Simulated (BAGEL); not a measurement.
# CASPT2(12,10)/6-31G(d) (density fitting with cc-pvqz-jkfit, spherical functions) run of GaH2Br (SMILES [H][Ga]([H])[Br])

Aim: the energy change on altering one bond length of GaH2Br at CASPT2(12,10)/6-31G* (density fitting with cc-pvqz-jkfit, spherical functions), from 2 runs. 

The results are computed with BAGEL 1.2.2.

3 further runs of the same task are left out: 3 set aside as unsound or not needed.

## (1) Starting point

The species is GaH2Br (4 atoms), meant as a singlet with charge 0. As SMILES, `[H][Ga]([H])[Br]`. The shape comes from GFN2-xTB, which is rough for such elements, and wasn't checked as a minimum.

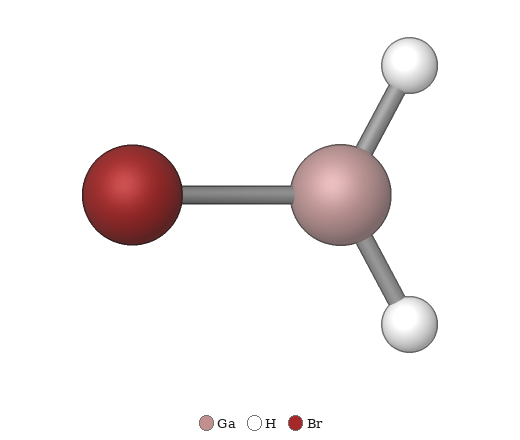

The structure, seen from a chosen angle (gallium pink, hydrogen white, bromine red).

## (2) A single-point energy at CASPT2(12,10)/6-31G(d) (density fitting with cc-pvqz-jkfit, spherical functions)

The input, input.json:

```json
{ "bagel" : [

{
  "title" : "molecule",
  "basis" : "6-31gs.json",
  "df_basis" : "cc-pvqz-jkfit",
  "angstrom" : "true",
  "geometry" : [
    { "atom" : "Ga", "xyz" : [       0.098300,       0.164400,      -0.001080 ] },
    { "atom" : "H", "xyz" : [       1.652210,       0.107640,       0.012180 ] },
    { "atom" : "H", "xyz" : [      -0.686390,       1.506690,      -0.020070 ] },
    { "atom" : "Br", "xyz" : [      -1.064120,      -1.778730,       0.008970 ] }
  ]
},

{
  "title" : "hf"
},

{
  "title" : "casscf",
  "nstate" : 1,
  "nact" : 10,
  "nclosed" : 28,
  "maxiter" : 200,
  "natocc" : "true"
},

{
  "title" : "print",
  "file" : "orbitals.molden",
  "orbitals" : "true"
},

{
  "title" : "smith",
  "method" : "caspt2",
  "ms" : "true",
  "xms" : "true",
  "sssr" : "true",
  "shift" : 0.0,
  "ncore" : 18
}

]}
```

The basis set 6-31G* is read from a file made from the Basis Set Exchange's data (not shown).

Command:

```console
$ BAGEL_NUM_THREADS=1 BAGEL input.json > input.out
```

The program printed:

```text
* using 1 threads per process

  ===============================================================
  ===============================================================

  *** Geometry ***

  { "atom" : "Ga", "xyz" : [      0.185760,      0.310671,     -0.002041 ] },
  { "atom" : "H", "xyz" : [      3.122224,      0.203410,      0.023017 ] },
  { "atom" : "H", "xyz" : [     -1.297089,      2.847231,     -0.037927 ] },
  { "atom" : "Br", "xyz" : [     -2.010895,     -3.361313,      0.016951 ] },

  Number of auxiliary basis functions:      538

  Since a DF basis is specified, we compute 2- and 3-index integrals:
    o Being stored without compression. Storage requirement is 0.020 GB

  Number of basis functions:       68
  Number of electrons      :       68

    * METHOD: MOLECULE                             0.32

  *** RHF ***

  === Nuclear Repulsion ===
   286.0632300824

      * DIIS with orbital gradients will be used.

  === RHF iteration (6-31gs.json) ===
      0      -4496.21932883          0.00945477           0.09
      1      -4496.26264507          0.00593545           0.08
      2      -4496.27246262          0.00082464           0.08
      3      -4496.27301789          0.00028941           0.08
      4      -4496.27307075          0.00007607           0.08
      5      -4496.27307307          0.00001615           0.08
      6      -4496.27307332          0.00000591           0.08
      7      -4496.27307337          0.00000113           0.08
      8      -4496.27307337          0.00000036           0.08
      9      -4496.27307337          0.00000016           0.08
     10      -4496.27307337          0.00000004           0.08
     11      -4496.27307337          0.00000001           0.08
     12      -4496.27307337          0.00000000           0.08
    * SCF iteration converged.

    * Permanent dipole moment:
           (   -0.376426,    -0.629448,     0.003707) a.u.

    * METHOD: HF                                   1.24

  ---------------------------
      CASSCF calculation
  ---------------------------

    * nstate   :      1
    * nclosed  :     28
    * nact     :     10
    * nvirt    :     30
  === CASSCF iteration (6-31gs.json) ===

    * Using the second-order algorithm

      0  0     -4496.27708741     4.11e-04      0.74

      1  0     -4496.29945506     1.64e-03      1.13

      2  0     -4496.31975587     6.46e-04      1.18

      3  0     -4496.32747573     4.25e-04      1.20

      4  0     -4496.32978691     4.13e-04      1.14

      5  0     -4496.33026756     2.37e-04      1.18

      6  0     -4496.33035912     1.10e-04      1.17

      7  0     -4496.33038025     4.93e-05      1.16

      8  0     -4496.33038679     2.34e-05      1.22

      9  0     -4496.33038929     1.24e-05      1.17

     10  0     -4496.33039034     7.25e-06      1.16

     11  0     -4496.33039080     4.53e-06      0.90

     12  0     -4496.33039100     2.93e-06      1.16

     13  0     -4496.33039109     1.93e-06      1.16

     14  0     -4496.33039113     1.28e-06      1.15

     15  0     -4496.33039115     8.47e-07      1.16

     16  0     -4496.33039115     5.63e-07      1.15

     17  0     -4496.33039116     3.74e-07      1.17

     18  0     -4496.33039116     2.49e-07      1.17

     19  0     -4496.33039116     1.66e-07      1.16

     20  0     -4496.33039116     1.10e-07      1.18

     21  0     -4496.33039116     7.35e-08      1.16

     22  0     -4496.33039116     4.89e-08      1.18

     23  0     -4496.33039116     3.25e-08      1.16

     24  0     -4496.33039116     2.17e-08      1.13

     25  0     -4496.33039116     1.44e-08      1.11

     26  0     -4496.33039116     9.60e-09      1.10

    * Second-order optimization converged. *

     guess   0:   closed 111111....           open ..........

  === FCI iteration ===

      0  0     -4496.27235461     1.38e-03      0.04
      1  0     -4496.32723818     3.98e-04      0.05
      2  0     -4496.33024967     9.24e-05      0.05
      3  0     -4496.33038059     2.36e-05      0.05
      4  0     -4496.33039026     6.73e-06      0.05
      5  0     -4496.33039109     2.10e-06      0.05
      6  0     -4496.33039116     5.10e-07      0.05
      7  0     -4496.33039116     1.16e-07      0.05
      8  0     -4496.33039116     3.28e-08      0.05
      9  0     -4496.33039116     1.04e-08      0.05
     10  0     -4496.33039116     2.49e-09      0.05
     11  0     -4496.33039116     6.53e-10      0.05
     12  0     -4496.33039116     1.49e-10      0.05
     13  0 *   -4496.33039116     3.77e-11      0.05

     * ci vector, state   0, <S^2> = 0.0000
       222222....    -0.9793858119
       22222.2...     0.0753760805

    * METHOD: CASSCF                              31.53

    * METHOD: PRINT                                0.01

  === SMITH program ===

    * freezing 18 orbitals

    * Approximate memory requirement for SMITH calulation per MPI process:
      o Storage requirement for T-amplitude, lambda, and residual is 0.01 GB
      o Storage requirement for MO integrals is 0.01 GB
    * Calculating and saving rdm4f

    * Zeroth order energy : state  0       -6.6479662585

    * CASPT2 iteration is performed using redundant basis

      ---- iteration ----

        0    -0.43762760     0.00676118      0.36
        1    -0.43944640     0.00096761      0.36
        2    -0.43950565     0.00014093      0.36
        3    -0.43950662     0.00002244      0.36
        4    -0.43950665     0.00000407      0.37
        5    -0.43950665     0.00000060      0.36

      -------------------

    * CASPT2 energy : state  0    -4496.7698978125
        reference weight              0.9169490533

    * METHOD: SMITH                               14.01

  ===============================================================
```

Wall time 47 s (1 thread of Intel Xeon Platinum 8488C (Sapphire Rapids), shared host); peak memory 5.1 GiB.

## (3) The distorted shape

The input, calc.json:

```json
{ "bagel": [

{
  "title": "molecule",
  "basis": "6-31gs.json",
  "df_basis": "cc-pvqz-jkfit",
  "angstrom": true,
  "geometry": [
    { "atom": "Ga", "xyz": [    0.679532,    1.136002,   -0.006105 ] },
    { "atom": "H", "xyz": [    2.233442,    1.079242,    0.007155 ] },
    { "atom": "H", "xyz": [   -0.105158,    2.478292,   -0.025095 ] },
    { "atom": "Br", "xyz": [   -1.064120,   -1.778730,    0.008970 ] }
  ]
},
{ "title": "hf" },
{ "title": "casscf", "nstate": 1, "nact": 10, "nclosed": 28, "maxiter": 200, "natocc": true },
{ "title": "print", "file": "orbitals.molden", "orbitals": true },
{ "title": "smith", "method": "caspt2", "ms": true, "xms": true, "sssr": true, "shift": 0.0, "ncore": 18 }

]}
```

The basis set 6-31G* is read from a file made from the Basis Set Exchange's data (not shown).

Command:

```console
$ BAGEL_NUM_THREADS=1 BAGEL calc.json > calc.out
```

The program printed:

```text
* using 1 threads per process

  ===============================================================
  ===============================================================

  *** Geometry ***

  { "atom" : "Ga", "xyz" : [      1.284129,      2.146733,     -0.011537 ] },
  { "atom" : "H", "xyz" : [      4.220594,      2.039472,      0.013521 ] },
  { "atom" : "H", "xyz" : [     -0.198720,      4.683293,     -0.047423 ] },
  { "atom" : "Br", "xyz" : [     -2.010895,     -3.361313,      0.016951 ] },

  Number of auxiliary basis functions:      538

  Since a DF basis is specified, we compute 2- and 3-index integrals:
    o Being stored without compression. Storage requirement is 0.020 GB

  Number of basis functions:       68
  Number of electrons      :       68

    * METHOD: MOLECULE                             0.29

  *** RHF ***

  === Nuclear Repulsion ===
   198.8260106221

      * DIIS with orbital gradients will be used.

  === RHF iteration (6-31gs.json) ===
      0      -4496.08530616          0.01024006           0.08
      1      -4496.16254240          0.00731374           0.08
      2      -4496.18152835          0.00095404           0.08
      3      -4496.18285676          0.00036529           0.08
      4      -4496.18303844          0.00014982           0.08
      5      -4496.18306171          0.00005400           0.08
      6      -4496.18306803          0.00002039           0.08
      7      -4496.18306916          0.00000352           0.08
      8      -4496.18306917          0.00000079           0.08
      9      -4496.18306917          0.00000023           0.08
     10      -4496.18306917          0.00000006           0.08
     11      -4496.18306917          0.00000002           0.08
     12      -4496.18306917          0.00000001           0.08
    * SCF iteration converged.

    * Permanent dipole moment:
           (   -1.639868,    -2.741382,     0.014552) a.u.

    * METHOD: HF                                   1.25

  ---------------------------
      CASSCF calculation
  ---------------------------

    * nstate   :      1
    * nclosed  :     28
    * nact     :     10
    * nvirt    :     30
  === CASSCF iteration (6-31gs.json) ===

    * Using the second-order algorithm

      0  0     -4496.20077802     2.51e-03      0.83

      1  0     -4496.22065010     1.51e-03      1.28

      2  0     -4496.23727482     5.85e-04      1.25

      3  0     -4496.24118062     2.82e-04      1.23

      4  0     -4496.24237529     2.59e-04      1.24

      5  0     -4496.24334256     3.15e-04      0.90

      6  0     -4496.24418912     3.22e-04      1.17

      7  0     -4496.24479934     2.64e-04      1.22

      8  0     -4496.24511668     1.78e-04      1.24

      9  0     -4496.24524972     1.12e-04      1.21

     10  0     -4496.24530302     7.50e-05      1.23

     11  0     -4496.24532523     5.26e-05      1.22

     12  0     -4496.24533490     3.72e-05      1.24

     13  0     -4496.24533922     2.61e-05      1.21

     14  0     -4496.24534118     1.81e-05      1.25

     15  0     -4496.24534206     1.24e-05      1.20

     16  0     -4496.24534247     8.48e-06      1.20

     17  0     -4496.24534265     5.76e-06      0.90

     18  0     -4496.24534274     3.91e-06      1.20

     19  0     -4496.24534277     2.64e-06      1.19

     20  0     -4496.24534279     1.79e-06      1.18

     21  0     -4496.24534280     1.21e-06      1.20

     22  0     -4496.24534280     8.14e-07      0.91

     23  0     -4496.24534280     5.50e-07      1.20

     24  0     -4496.24534281     3.71e-07      0.90

     25  0     -4496.24534281     2.50e-07      1.17

     26  0     -4496.24534281     1.69e-07      0.90

     27  0     -4496.24534281     1.14e-07      1.19

     28  0     -4496.24534281     7.71e-08      0.90

     29  0     -4496.24534281     5.20e-08      1.13

     30  0     -4496.24534281     3.51e-08      0.87

     31  0     -4496.24534281     2.37e-08      1.23

     32  0     -4496.24534281     1.60e-08      0.91

     33  0     -4496.24534281     1.08e-08      1.20

     34  0     -4496.24534281     7.29e-09      0.86

    * Second-order optimization converged. *

     guess   0:   closed 111111....           open ..........

  === FCI iteration ===

      0  0     -4496.17843096     1.29e-03      0.05
      1  0     -4496.23498367     5.23e-04      0.05
      2  0     -4496.24419261     2.00e-04      0.05
      3  0     -4496.24524137     5.56e-05      0.05
      4  0     -4496.24533443     1.86e-05      0.05
      5  0     -4496.24534219     5.58e-06      0.05
      6  0     -4496.24534275     1.45e-06      0.05
      7  0     -4496.24534280     4.53e-07      0.05
      8  0     -4496.24534281     1.50e-07      0.05
      9  0     -4496.24534281     3.82e-08      0.05
     10  0     -4496.24534281     9.77e-09      0.05
     11  0     -4496.24534281     2.50e-09      0.05
     12  0     -4496.24534281     5.59e-10      0.05
     13  0     -4496.24534281     1.53e-10      0.05
     14  0 *   -4496.24534281     4.42e-11      0.04

     * ci vector, state   0, <S^2> = 0.0000
       222222....     0.9603252927
       22222.2...    -0.2026477742
       2222.2.2..    -0.0564818977

    * METHOD: CASSCF                              40.12

    * METHOD: PRINT                                0.01

  === SMITH program ===

    * freezing 18 orbitals

    * Approximate memory requirement for SMITH calulation per MPI process:
      o Storage requirement for T-amplitude, lambda, and residual is 0.01 GB
      o Storage requirement for MO integrals is 0.01 GB
    * Calculating and saving rdm4f

    * Zeroth order energy : state  0       -6.1875461272

    * CASPT2 iteration is performed using redundant basis

      ---- iteration ----

        0    -0.43681783     0.00500838      0.34
        1    -0.43789962     0.00065994      0.34
        2    -0.43792787     0.00011187      0.34
        3    -0.43792853     0.00001904      0.35
        4    -0.43792855     0.00000336      0.35
        5    -0.43792855     0.00000058      0.37

      -------------------

    * CASPT2 energy : state  0    -4496.6832713580
        reference weight              0.9147165096

    * METHOD: SMITH                               13.86

  ===============================================================
```

Wall time 56 s (1 thread of Intel Xeon Platinum 8488C (Sapphire Rapids), shared host); peak memory 5.1 GiB.

## (4) Outcome

Level: CASPT2(12,10)/6-31G* (density fitting with cc-pvqz-jkfit, spherical functions), 18 core orbitals frozen.

| quantity | value |
| --- | --- |
| first shape: total energy | -4496.76990 Eh |
| distorted shape: total energy | -4496.68327 Eh |
| energy change with the Ga1–Br4 bond stretched from 2.264 to 3.396 Å | 2.357 eV |

In words: With the Ga1–Br4 bond stretched from 2.264 to 3.396 Å the energy rises by 2.36 eV (54 kcal/mol). The first shape isn't relaxed at this level, so the change isn't measured from a minimum.
